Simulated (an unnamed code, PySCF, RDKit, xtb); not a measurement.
**Isomers of CH4ClFMoO3, a sample narrowed down**

Which of a sample of isomers of CH4ClFMoO3 is the most stable in the gas at 298.15 K, and what are its properties? The sample is small against all isomers, and the most stable one of this formula need not be in it. One structure proposed beforehand is put among the starts (marked given), to see whether the search confirms or beats it.

Plan: many cheap relaxations first (GFN2-xTB), then density-functional screening, relaxation at PBE0-D4/def2-SVP, vibrations (at GFN2-xTB) and a final energy. The numbers are computed, not measured.

1 further run of the same task is left out (set aside as unsound or not needed).

### 1 Possible bonding patterns

Isomers were drawn by moving bonds and hydrogen atoms under normal valences; this is a sample, not all of them. O–O, O–halogen and N–halogen bonds and N–N–N chains are not drawn. That gives 1 candidate.

```tsv
label	SMILES	spin
c912	C[O][Mo](=[O])([OH])([F])[Cl]	singlet
```

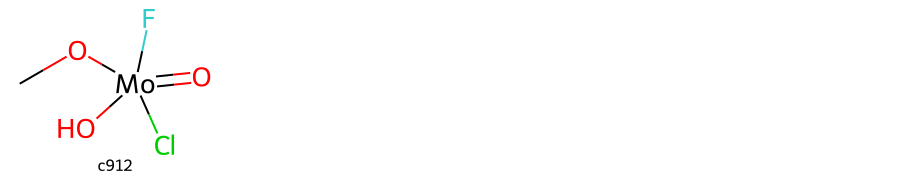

Structural formulas of the candidates.

Candidates are built by distance geometry, with a force field where one applies, in up to four conformers (letters a to d). 5 more come from a given structure, shaken or with two atoms exchanged.

### 2 Search with GFN2-xTB

All 9 starts are relaxed the same way. One of them, c504 (given structure shaken), in full:

start.xyz reads:

```xyz
11
c504
C     -0.226762    -2.237019     0.225110
Cl     2.763776     0.947401     0.505239
F     -1.278128     2.398290     0.800955
Mo    -0.322723     1.473064     1.269536
O     -0.869370    -1.737610    -0.412713
O     -1.600643     1.568493     0.579394
O      0.144388     1.880037    -0.191238
H      1.021271    -1.712070     0.479874
H      0.631010    -2.028318    -1.258861
H     -0.285508    -2.737159     0.616218
H      0.017777     1.065142    -1.851498
```

The run is started by

```
$ xtb start.xyz --gfn 2 --opt
```

What it wrote, cut to the lines that bear on the results:

```text
* xtb version 6.7.1
[...]
          :  # basis functions                  44          :
[...]
          :  # electrons                        46          :
[...]
          :  Hamiltonian                  GFN2-xTB          :
[...]
          :  net charge                          0          :
          :  unpaired electrons                  0          :
[...]
   *** convergence criteria satisfied after 35 iterations ***
[...]
   *** GEOMETRY OPTIMIZATION CONVERGED AFTER 71 ITERATIONS ***
[...]
   *** convergence criteria satisfied after 3 iterations ***
[...]
         ::                     SUMMARY                     ::
         :::::::::::::::::::::::::::::::::::::::::::::::::::::
         :: total energy             -27.902283679727 Eh    ::
         :: gradient norm              0.000823291649 Eh/a0 ::
         :: HOMO-LUMO gap              4.405724996460 eV    ::
         ::.................................................::
         :: SCC energy               -28.027414844466 Eh    ::
         :: -> isotropic ES            0.159267665253 Eh    ::
         :: -> anisotropic ES         -0.004916386114 Eh    ::
         :: -> anisotropic XC         -0.004902933318 Eh    ::
         :: -> dispersion             -0.008949432088 Eh    ::
         :: repulsion energy           0.125131164739 Eh    ::
         :: add. restraining           0.000000000000 Eh    ::
         :: total charge               0.000000000000 e     ::
         :::::::::::::::::::::::::::::::::::::::::::::::::::::
[...]
        23        2.0000           -0.4439596             -12.0808 (HOMO)
        24                         -0.2820522              -7.6750 (LUMO)
[...]
     #   Z          covCN         q      C6AA      α(0)
     1   6          3.656     0.051    20.008     6.421
     2  17          0.838    -0.214   105.827    15.737
     3   9          0.734    -0.369    13.141     4.281
     4  42          4.016     1.238   321.849    36.898
     5   8          1.657    -0.358    20.051     6.045
     6   8          0.804    -0.469    23.135     6.447
     7   8          1.610    -0.503    22.989     6.471
     8   1          0.923     0.086     1.922     2.168
     9   1          0.923     0.087     1.908     2.160
    10   1          0.924     0.086     1.915     2.164
    11   1          0.806     0.365     0.554     1.169
[...]
     #   Z sym  total        # sym  WBO       # sym  WBO       # sym  WBO
 ---------------------------------------------------------------------------
     1   6      3.921 --     5      0.976     9      0.952    10      0.952
                             8      0.947
     2  17      1.347 --     4      1.122
     3   9      1.102 --     4      0.926
     4  42      6.786 --     6      2.086     5      1.225     7      1.224
                             2      1.122     3      0.926
     5   8      2.434 --     4      1.225     1      0.976
     6   8      2.383 --     4      2.086
     7   8      2.289 --     4      1.224    11      0.825
     8   1      0.992 --     1      0.947
     9   1      0.991 --     1      0.952
    10   1      0.992 --     1      0.952
    11   1      0.866 --     7      0.825
[...]
molecular dipole:
                 x           y           z       tot (Debye)
 q only:        0.609      -0.567       0.655
   full:        0.345      -0.250       1.134       3.078
molecular quadrupole (traceless):
[...]
          | TOTAL ENERGY              -27.902283679727 Eh   |
          | GRADIENT NORM               0.000823291649 Eh/α |
          | HOMO-LUMO GAP               4.405724996460 eV   |
           -------------------------------------------------
[...]
```

### 3 Distinct minima at GFN2-xTB

9 of the 9 relaxations converged; the search merged 3 into others by its test of bonds and energy. 6 distinct structures remain:

```tsv
label	start	SMILES after	spin	energy (kcal/mol)	note
c932	altered	[O][C]([OH])[O][MoH3]([F])[Cl] ‡	singlet	0.0	
c504	altered	C[O][Mo](=[O])([OH])([F])[Cl]	singlet	42.4	
c427	altered	C[O][Mo](=[O])([OH])([F])[Cl]	singlet	42.5	
c912b	drawn	C[O][Mo](=[O])([OH])([F])[Cl]	singlet	42.8	
c912c	drawn	C[O][Mo](=[O])([OH])([F])[Cl]	singlet	43.8	
c334	altered	[CH][O][Mo]([O])([OH])([F])[Cl].[H][H] ‡	singlet	120.4	loosely bound
```

‡ marks the bonded skeleton alone, with all bonds drawn single: no Lewis structure was assigned that passes a check against the bond lengths.

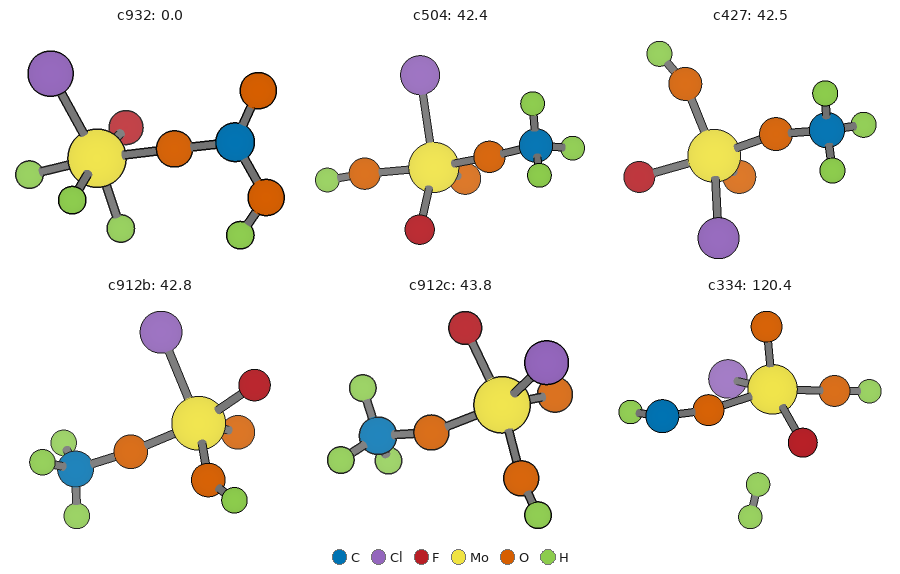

The 6 lowest minima that did not fall apart, with their GFN2-xTB energies in kcal/mol.

### 4 Screening with a density functional

A choice of the minima (the low ones first, few conformers of a pattern, up to a cap) and the lowest that fell apart get a single point at r2SCAN-D4/def2-SVP on the tight-binding geometry, and one at HF/STO-3G for comparison. Some singlets are also tried as triplets at the same geometry (label ending in t). The first, c427:

input.yaml reads:

```yaml
crystal:
  periodic: [false, false, false]
  atoms:
    - {symbol: C, position_ang: [0.649423, -1.931170, -0.329594]}
    - {symbol: Cl, position_ang: [1.428595, 0.811141, 1.784887]}
    - {symbol: F, position_ang: [-0.036262, 2.752851, 0.545492]}
    - {symbol: Mo, position_ang: [-0.221384, 0.971701, 0.261833]}
    - {symbol: O, position_ang: [0.187277, -0.631922, -0.226503]}
    - {symbol: O, position_ang: [-1.565520, 0.742112, 1.186354]}
    - {symbol: O, position_ang: [-0.532207, 1.459048, -1.430959]}
    - {symbol: H, position_ang: [1.428680, -2.081452, 0.433259]}
    - {symbol: H, position_ang: [1.076129, -2.109064, -1.324596]}
    - {symbol: H, position_ang: [-0.176196, -2.630974, -0.149805]}
    - {symbol: H, position_ang: [-0.897789, 2.034041, -2.106794]}
basis:
  gaussian:
    orbitals: def2-SVP
total_charge: 0
hamiltonian:
  xc: {name: r2SCAN}
  dispersion: d4
scf:
  lower_state_search: off
output: {orbitals: {seedname: orbitals}}
```

The run is started by

```
$ dft run input.yaml --threads 2 --pin off --max-ram 6090MiB --events-out events.jsonl --progress --plain --runs-dir runs
```

What it wrote, cut to the lines that bear on the results:

```text
Warning: RAYON_NUM_THREADS=2 ignored (pool sized by the plan → 2); use --threads N
Functional definition: r2SCAN
  name "r2SCAN"
[...]
1465 factors; their error is unknown
[...]
mean field -24327.41014216 eV, -894.0158330135 hartree, gradient 4.8e-6 eV, S^2 0.000000; 0 other end points of the search recorded, 0 dependent functions left out
reference -24327.41016739 eV, -894.0158339409 hartree; 37, 37 occupied and 102, 102 virtual orbitals, 1465 factors
Total energy: -24327.48795782 eV, -894.0186926863 hartree
Checks for a lower state left out: stability, starts, cluster_reference, orbital_swaps, neighbouring_geometries, increment
```

It took 4.5 s on 2 threads of Arm Neoverse V1, shared host; peak memory 0.19 GiB.

Relative energies in kcal/mol, each column from its lowest structure that stays in one piece:

```tsv
label	SMILES	spin	GFN2-xTB	HF/STO-3G	r2SCAN-D4/def2-SVP
c427	C[O][Mo](=[O])([OH])([F])[Cl]	singlet	42.5	0.0	0.0
c504	C[O][Mo](=[O])([OH])([F])[Cl]	singlet	42.4	2.9	2.0
c334	[CH][O][Mo]([O])([OH])([F])[Cl].[H][H] ‡	singlet	120.4	123.0	87.0
c427t	C[O][Mo](=[O])([OH])([F])[Cl]	triplet	–	–	89.1
c334t	[CH][O][Mo]([O])([OH])([F])[Cl].[H][H] ‡	triplet	–	–	103.6
c932	[O][C]([OH])[O][MoH3]([F])[Cl] ‡	singlet	0.0	159.8	126.0
```

‡ marks the bonded skeleton alone, with all bonds drawn single: no Lewis structure was assigned that passes a check against the bond lengths.

### 5 Relaxing the best candidates

3 candidates are relaxed at PBE0-D4/def2-SVP (chosen among the lowest in one piece). The first, c427:

input.yaml, as its differences from that of step 4:

```diff
@@ -15,10 +15,6 @@
 basis:
-  gaussian:
-    orbitals: def2-SVP
-total_charge: 0
-hamiltonian:
-  xc: {name: r2SCAN}
-  dispersion: d4
-scf:
-  lower_state_search: off
-output: {orbitals: {seedname: orbitals}}
+  gaussian: {orbitals: def2-SVP}
+magnetization: {spin_polarized: false, initial_magnetization: 0}
+hamiltonian: {xc: {name: PBE0}, dispersion: d4}
+scf: {lower_state_search: "off"}
+relax: {f_tol: 0.006}
```

The run is started by

```
$ dft run input.yaml --threads 2 --pin off --max-ram 6090MiB --events-out events.jsonl --progress --plain --runs-dir runs
```

What it wrote, cut to the lines that bear on the results:

```text
Warning: RAYON_NUM_THREADS=2 ignored (pool sized by the plan → 2); use --threads N
[...]
Functional definition: PBE0
  name "PBE0"
[...]
1488 factors; integrals over basis functions are off by at most 2.8e-4 eV
[...]
mean field -24316.40078959 eV, -893.6112467689 hartree, gradient 3.9e-6 eV, S^2 0.000000; 0 other end points of the search recorded, 0 dependent functions left out
[...]
reference -24316.40084397 eV, -893.6112487676 hartree; 37, 37 occupied and 102, 102 virtual orbitals, 1488 factors
relax step   1: F+E_penalty+E_count = -24316.66638934 eV  Δ(F+E_penalty+E_count) = +0.000e0 eV  max|allowed force component| = 3.911e0 eV/Å  Δτ_max = 0.0000 Å  (20 SCF iters, accepted)
[...]
relax step   6: F+E_penalty+E_count = -24317.27018230 eV  Δ(F+E_penalty+E_count) = -3.868e-2 eV  max|allowed force component| = 3.851e-1 eV/Å  Δτ_max = 0.1010 Å  (24 SCF iters, accepted)
[...]
Atom 2 at     0.151936     2.713536     0.316961 Å, force    -0.002176    -0.001206    -0.000982 eV/Å
Atom 3 at    -0.363105     0.917076     0.297776 Å, force     0.002663     0.001127    -0.000378 eV/Å
Atom 4 at    -0.229001    -0.874103    -0.016080 Å, force    -0.002903     0.002313     0.000901 eV/Å
Atom 5 at    -1.794045     1.026280     1.112203 Å, force    -0.000665     0.000899     0.000590 eV/Å
Atom 6 at    -0.602726     1.219175    -1.538832 Å, force     0.001094     0.001033     0.000239 eV/Å
Atom 7 at     1.514555    -1.830272     0.391556 Å, force    -0.000845     0.000503    -0.000404 eV/Å
Atom 8 at     1.036451    -1.798225    -1.341629 Å, force     0.000588     0.000652    -0.002962 eV/Å
Atom 9 at     0.157634    -2.869367    -0.189804 Å, force    -0.001928    -0.002617     0.000346 eV/Å
Atom 10 at    -0.623376     2.140147    -1.834222 Å, force    -0.000611    -0.000608     0.000070 eV/Å
Dipole moment:     0.175586    -0.494263    -0.530509 e Å
Checks for a lower state left out: stability, starts, cluster_reference, orbital_swaps, neighbouring_geometries, increment
```

Wall time 1.7 min (2 threads of Arm Neoverse V1, shared host); peak memory 0.37 GiB.

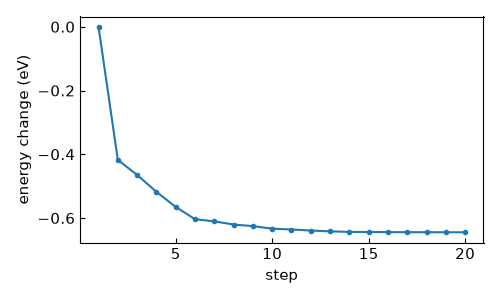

Energy along the run, all evaluated steps.

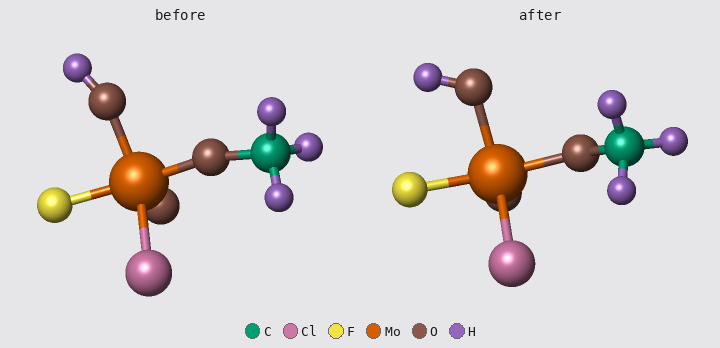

Before and after, at one scale.

After the run. Bond lengths: Cl2–Mo4 2.328 Å, F3–Mo4 1.869 Å, C1–O5 1.390 Å, Mo4–O5 1.823 Å, Mo4–O6 1.650 Å, Mo4–O7 1.877 Å, C1–H8 1.106 Å, C1–H9 1.102 Å, C1–H10 1.100 Å, O7–H11 0.967 Å. Some angles: Cl2–Mo4–F3 84.0°, Cl2–Mo4–O5 86.3°, Cl2–Mo4–O6 111.5°, Cl2–Mo4–O7 136.9°, F3–Mo4–O5 157.8°, F3–Mo4–O6 99.8°, F3–Mo4–O7 83.7°, O5–Mo4–O6 102.3°, O5–Mo4–O7 89.9°, O6–Mo4–O7 111.2°.

### 6 The relaxed candidates

```tsv
label	spin	r2SCAN-D4/def2-SVP (kcal/mol)	PBE0-D4/def2-SVP, relaxed (kcal/mol)	time	note
c427	singlet	0.0	0.0	1.7 min	
c504	singlet	2.0	0.1	1.8 min	
c334	singlet	87.0	82.7	1.9 min	fell apart ([CH][O][Mo]([O])([OH])([F])[Cl].[H][H] ‡)
```

‡ marks the bonded skeleton alone, with all bonds drawn single: no Lewis structure was assigned that passes a check against the bond lengths.

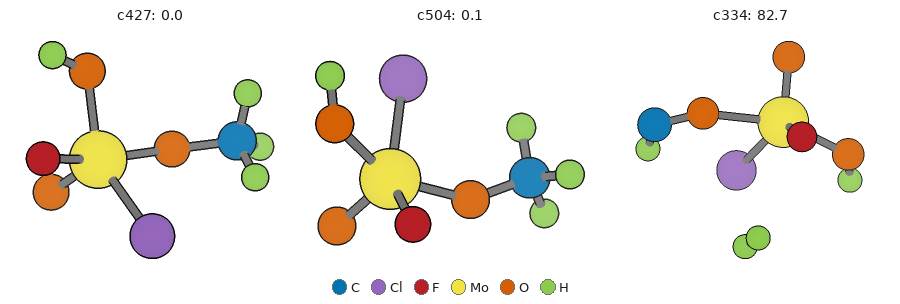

The relaxed structures, with energies at PBE0-D4/def2-SVP in kcal/mol.

### 7 Vibrations and thermal terms

The lowest few go on as finalists (c334 drops out). In this search the thermal terms come from GFN2-xTB at its own nearest minimum. The first, c427:

start.xyz reads:

```xyz
11
c427
C      0.661965    -1.899488    -0.309700
Cl     1.430458     0.641553     1.755346
F      0.151936     2.713536     0.316961
Mo    -0.363105     0.917076     0.297776
O     -0.229001    -0.874103    -0.016080
O     -1.794045     1.026280     1.112203
O     -0.602726     1.219175    -1.538832
H      1.514555    -1.830272     0.391556
H      1.036451    -1.798225    -1.341629
H      0.157634    -2.869367    -0.189804
H     -0.623376     2.140147    -1.834222
```

The run is started by

```
$ xtb start.xyz --gfn 2 --ohess tight
```

What it wrote, cut to the lines that bear on the results:

```text
* xtb version 6.7.1
[...]
          :  # basis functions                  44          :
[...]
          :  # electrons                        46          :
[...]
          :  Hamiltonian                  GFN2-xTB          :
[...]
          :  net charge                          0          :
          :  unpaired electrons                  0          :
[...]
   *** convergence criteria satisfied after 18 iterations ***
[...]
   *** GEOMETRY OPTIMIZATION CONVERGED AFTER 24 ITERATIONS ***
[...]
   *** convergence criteria satisfied after 3 iterations ***
[...]
         ::                     SUMMARY                     ::
         :::::::::::::::::::::::::::::::::::::::::::::::::::::
         :: total energy             -27.902137167120 Eh    ::
         :: gradient norm              0.000359501396 Eh/a0 ::
         :: HOMO-LUMO gap              4.134495336178 eV    ::
         ::.................................................::
         :: SCC energy               -28.026965208532 Eh    ::
         :: -> isotropic ES            0.160249118024 Eh    ::
         :: -> anisotropic ES         -0.004489859721 Eh    ::
         :: -> anisotropic XC         -0.003060018741 Eh    ::
         :: -> dispersion             -0.008986297564 Eh    ::
         :: repulsion energy           0.124828041412 Eh    ::
         :: add. restraining           0.000000000000 Eh    ::
         :: total charge              -0.000000000000 e     ::
         :::::::::::::::::::::::::::::::::::::::::::::::::::::
[...]
        23        2.0000           -0.4409714             -11.9994 (HOMO)
        24                         -0.2890316              -7.8649 (LUMO)
[...]
molecular dipole:
                 x           y           z       tot (Debye)
 q only:        0.591      -1.466      -1.597
   full:        0.580      -1.131      -2.149       6.347
molecular quadrupole (traceless):
[...]
          | TOTAL ENERGY              -27.902137167230 Eh   |
          | TOTAL ENTHALPY            -27.832570780781 Eh   |
          | TOTAL FREE ENERGY         -27.880787567097 Eh   |
          | GRADIENT NORM               0.000359048837 Eh/α |
[...]
```

### 8 Thermal terms of the finalists

As xtb prints them, at 298.15 K, with its own treatment of low modes:

```tsv
label	SMILES	spin	lowest mode (cm⁻¹)	zero-point (kcal/mol)	G − E (kcal/mol)
c427	C[O][Mo](=[O])([OH])([F])[Cl]	singlet	55	36.5	13.4
c504	C[O][Mo](=[O])([OH])([F])[Cl]	singlet	58	36.6	13.5
```

### 9 Energies at the top level

Single points at CCSD(T)/def2-SVP + MP2/def2-TZVPP - MP2/def2-SVP on the refined geometries decide the order.

c427, CCSD(T)/def2-SVP:

input.yaml reads:

```yaml
basis:
  gaussian: {orbitals: def2-SVP}
crystal:
  periodic: [false, false, false]
  atoms:
    - {symbol: C, position_ang: [0.661965, -1.899488, -0.309700]}
    - {symbol: Cl, position_ang: [1.430458, 0.641553, 1.755346]}
    - {symbol: F, position_ang: [0.151936, 2.713536, 0.316961]}
    - {symbol: Mo, position_ang: [-0.363105, 0.917076, 0.297776]}
    - {symbol: O, position_ang: [-0.229001, -0.874103, -0.016080]}
    - {symbol: O, position_ang: [-1.794045, 1.026280, 1.112203]}
    - {symbol: O, position_ang: [-0.602726, 1.219175, -1.538832]}
    - {symbol: H, position_ang: [1.514555, -1.830272, 0.391556]}
    - {symbol: H, position_ang: [1.036451, -1.798225, -1.341629]}
    - {symbol: H, position_ang: [0.157634, -2.869367, -0.189804]}
    - {symbol: H, position_ang: [-0.623376, 2.140147, -1.834222]}
correlation: {method: ccsd_t, frozen_orbitals: {Mo: 0, C: 1, F: 1, O: 1, H: 0, Cl: 5}}
```

The run is started by

```
$ dft run input.yaml --threads 2 --pin off --max-ram 6090MiB --events-out events.jsonl --progress --plain --runs-dir runs
```

What it wrote, cut to the lines that bear on the results:

```text
Warning: RAYON_NUM_THREADS=2 ignored (pool sized by the plan → 2); use --threads N
Functional definition: HF
  name "HF"
[...]
1357 factors; integrals over basis functions are off by at most 1.5e-3 eV
[...]
mean field -24242.01126351 eV, -890.8774821086 hartree, gradient 7.1e-6 eV, S^2 0.000000; 0 other end points of the search recorded, 0 dependent functions left out
10 core orbitals not correlated: weight in the atoms' cores, before any rotation towards them, 1.000 or more for the frozen orbitals, at most 0.000 for the correlated occupied ones
reference -24242.01126351 eV, -890.8774821086 hartree; 27, 27 occupied and 102, 102 virtual orbitals, 1357 factors
second order -40.73471560 eV of doubles, -0.00000000 eV of singles
cycle   1  -36.82326942 eV  change     3.9e0 eV  update   3.5e-1
[...]
cycle  15  -39.45608711 eV  change   -4.0e-7 eV  update   1.1e-5
perturbative correction -1.81784886 eV, -0.0668047134 hartree
Total energy: -24283.28519948 eV, -892.3942712791 hartree
```

It took 1.8 min on 2 threads of Arm Neoverse V1, shared host; peak memory 1.3 GiB.

### 10 c427 at MP2/def2-TZVPP

input.yaml, as its differences from that of step 9:

```diff
@@ -1,3 +1 @@
-basis:
-  gaussian: {orbitals: def2-SVP}
 crystal:
@@ -16,2 +14,4 @@
     - {symbol: H, position_ang: [-0.623376, 2.140147, -1.834222]}
-correlation: {method: ccsd_t, frozen_orbitals: {Mo: 0, C: 1, F: 1, O: 1, H: 0, Cl: 5}}
+basis:
+  gaussian: {orbitals: def2-TZVPP}
+correlation: {method: mp2, frozen_orbitals: {Mo: 0, C: 1, F: 1, O: 1, H: 0, Cl: 5}}
```

The run is started by

```
$ dft run input.yaml --threads 2 --pin off --max-ram 6090MiB --events-out events.jsonl --progress --plain --runs-dir runs
```

What it wrote:

```text
Warning: RAYON_NUM_THREADS=2 ignored (pool sized by the plan → 2); use --threads N
Functional definition: HF
  name "HF"
  exchange = exact_x
  correlation = 0
1966 factors; integrals over basis functions are off by at most 1.0e-3 eV
mean field evaluation 1: about -24245.7089 eV, gradient 8.8e1 eV
mean field evaluation 2: about -24246.1581 eV, gradient 8.8e1 eV
mean field evaluation 4: about -24259.2693 eV, gradient 1.6e1 eV
mean field evaluation 8: about -24259.7592 eV, gradient 1.9e0 eV
mean field evaluation 16: about -24259.7702 eV, gradient 2.2e-5 eV
mean field -24259.77019095 eV, -891.5301106544 hartree, gradient 2.2e-6 eV, S^2 0.000000; 0 other end points of the search recorded, 0 dependent functions left out
10 core orbitals not correlated: weight in the atoms' cores, before any rotation towards them, 1.000 or more for the frozen orbitals, at most 0.000 for the correlated occupied ones
reference -24259.77019095 eV, -891.5301106544 hartree; 27, 27 occupied and 272, 272 virtual orbitals, 1966 factors
second order -53.32113333 eV of doubles, -0.00000000 eV of singles
Total energy: -24313.09132428 eV, -893.4896261620 hartree
```

It took 17 s on 2 threads of Arm Neoverse V1, shared host; peak memory 1 GiB.

(Continued in part 2 of 2.)
